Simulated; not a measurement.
AlHN2Si (SMILES [N]1=[Si]2[NH][Al]12)

Input

```
crystal:
  periodic: [false, false, false]
  atoms:
    - {symbol: Al, position_ang: [-0.463409, -0.543204, -0.271580]}
    - {symbol: "N", position_ang: [1.047332, 0.436838, 0.069836]}
    - {symbol: N, position_ang: [-1.294510, 0.856542, -1.088287]}
    - {symbol: Si, position_ang: [0.117884, 1.718446, -0.751510]}
    - {symbol: H, position_ang: [1.979222, 0.441768, 0.474921]}
basis:
  gaussian:
    orbitals: def2-TZVPD
output: {forces: true, orbitals: {seedname: orbitals}}
hamiltonian:
  xc: pbe0
```

Command:

```sh
dft run input.yaml --threads 1 --pin off --max-ram 2610MiB --events-out events.jsonl --progress --plain --runs-dir runs
```

Geometry: B3LYP-D3(BJ)/def2-SVP.

Method: isolated molecule in a Gaussian basis; Kohn-Sham density functional theory, functional PBE0.

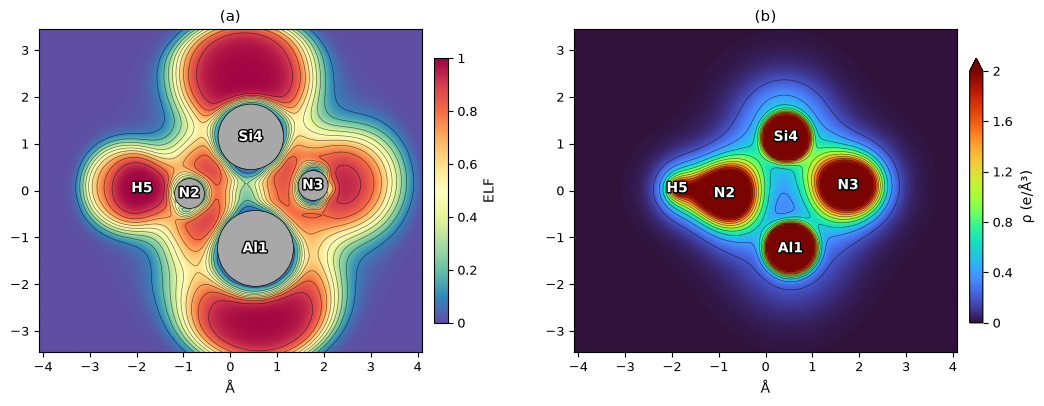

Figure 1. (a) electron localisation function; (b) electron density on the molecular plane. Grey discs cover the atomic cores in the ELF map.

What do the fields say about this system?

- The plane passes through Al, N, Si and H nuclei.
- Si–N (1.69 Å): ρ at the midpoint is about 1.1 e/Å³; the ELF peaks at about 0.85 between the atoms, as expected for a polar covalent bond.
- Al–N (1.82 Å): the density is about 0.75 e/Å³ at the midpoint; the ELF peaks at about 0.80 in the valence shell of N, 0.7 Å from its nucleus, and is about 0.55 at the midpoint.
- Al–Si (2.38 Å): ρ is about 0.42 e/Å³ halfway; the ELF is about 0.30 at the midpoint.
- N–H (1.02 Å): ρ at the midpoint is about 2.8 e/Å³; the ELF climbs to about 1 towards the hydrogen, as it does in any bond to H; a covalent bond by its length.
- Si–N (1.78 Å): ρ is about 0.94 e/Å³ halfway; the ELF peaks at about 0.85 between the atoms, as expected for a shared but strongly polarised pair.
- The ELF also peaks beside N3 and Si4, away from the bonds: lone-pair regions.

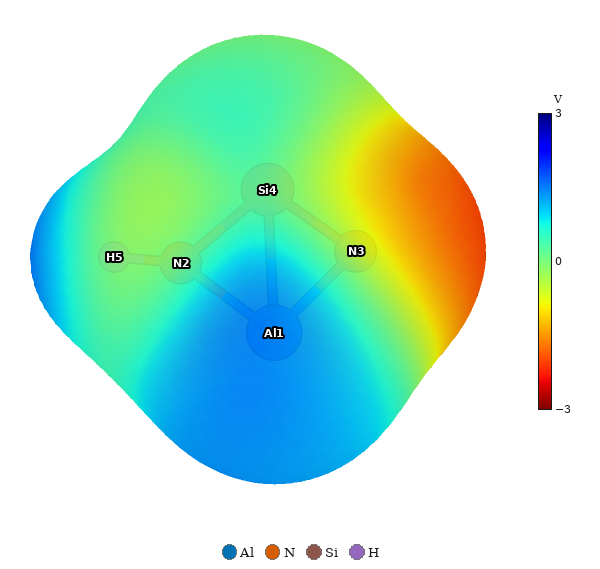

Figure 2. The molecular electrostatic potential painted on the density surface at 0.001 e/bohr³, seen at a tilt; the colour scale runs from red (negative) to blue (positive).

Where is the surface potential most negative and most positive?

The most negative region (about −2.0 V) lies over N3, the most positive (about +1.5 V) over Al1 and H5. N3 is a likely acceptor of a hydrogen bond.

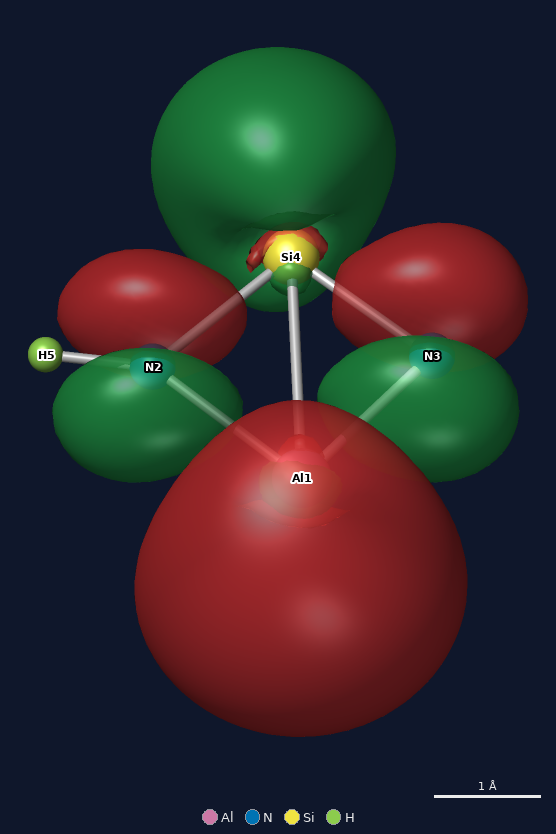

Figure 3. The LUMO at ±0.08 Å⁻³ᐟ² (green and red are the two phases), seen at a tilt.

Describe this orbital and give its energy.

By Hirshfeld shares it lies mainly on Al1 (about 50 %), Si4 (about 20 %), N3 (about 15 %) and N2 (about 10 %); it is symmetric in the molecular plane (an in-plane orbital: σ, lone-pair or in-plane π type). Its energy is −3.63 eV.

Cost: the run behind this (5 atoms in its input) took 15 s of wall time on one thread of AMD EPYC (Zen 3). The host was shared, so the time is rough. The program was a development build.
